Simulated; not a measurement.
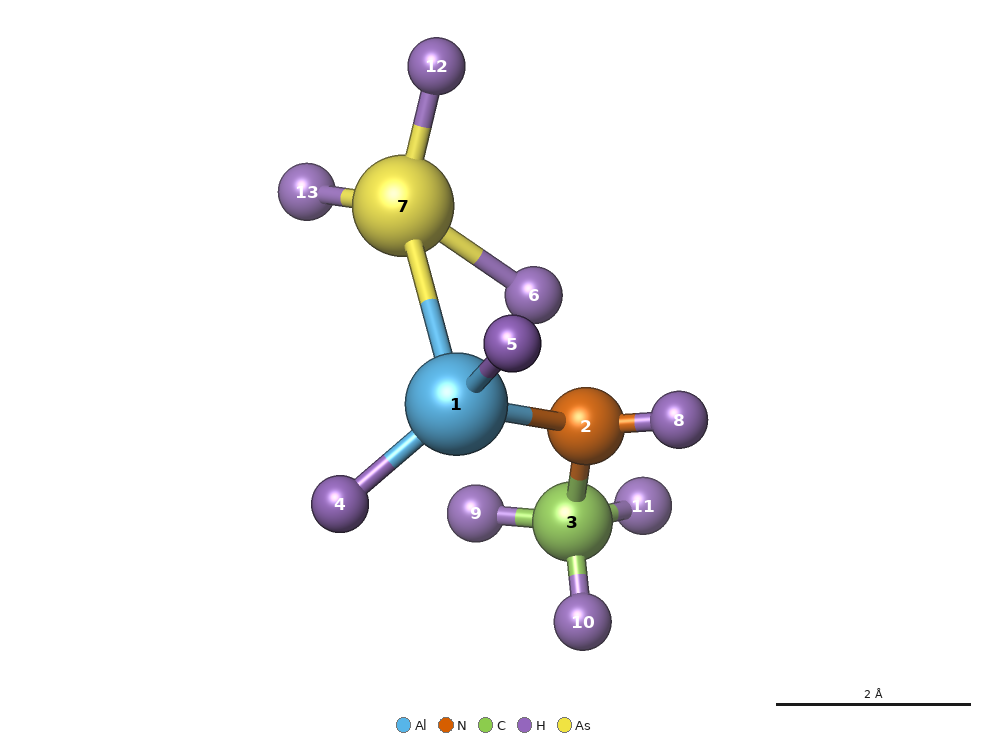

Orthographic view with a scale bar. The computed structure is the end point of a PBE0-D4/def2-TZVP saddle-point search.

Reconstruct the coordinates (Å) as seen: x to the right, y up, z towards the viewer, origin at the mean of the atomic positions.

```xyz
13
CH9AlAsN
Al  -0.47  -0.19   1.45
N    0.87  -0.41   0.13
C    0.73  -1.40  -0.93
H   -1.67  -1.22   1.34
H    0.11   0.44   2.79
H    0.33   0.94  -0.45
As  -1.02   1.86  -0.07
H    1.83  -0.35   0.44
H   -0.27  -1.31  -1.38
H    0.83  -2.43  -0.58
H    1.45  -1.24  -1.73
H   -0.68   3.30   0.18
H   -2.02   2.01  -1.19
```

Time and hardware: the calculation behind this (13 atoms in its input) took 22 s of wall time on 8 threads of virtual AMD Turin. The host was shared, and the program was a development build.
